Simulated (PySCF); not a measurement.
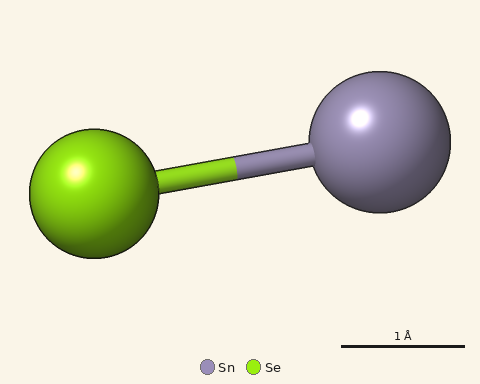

A diatomic species, drawn at its r2SCAN/3-21G bond length. The species is neutral and a spin singlet. Program: PySCF 2.14.0; non-relativistic.

Give the equilibrium distance, the harmonic wavenumber and the dissociation energy to ground-configuration atoms with B2PLYP/3-21G; B97-3/3-21G; CCSD(T)/3-21G; CCSD/3-21G; HF/3-21G; MP2/3-21G; SCS-MP2/3-21G; TPSSh/3-21G; r2SCAN/3-21G.

The species is SnSe.

| level | r_e (Å) | ω_e (cm⁻¹) | D_e (eV) |
| --- | --- | --- | --- |
| B2PLYP/3-21G | 2.440 | 291 | 4.05 |
| B97-3/3-21G | 2.419 | 311 | 4.14 |
| CCSD(T)/3-21G | 2.459 | 284 | 3.58 |
| CCSD/3-21G | 2.436 | 303 | 3.36 |
| HF/3-21G | 2.386 | 336 | 1.65 |
| MP2/3-21G | 2.448 | 295 | 3.49 |
| SCS-MP2/3-21G | 2.445 | 297 | 3.39 |
| TPSSh/3-21G | 2.415 | 308 | 4.27 |
| r2SCAN/3-21G | 2.415 | 310 | 4.43 |

The run warned: large T1 diagnostic.
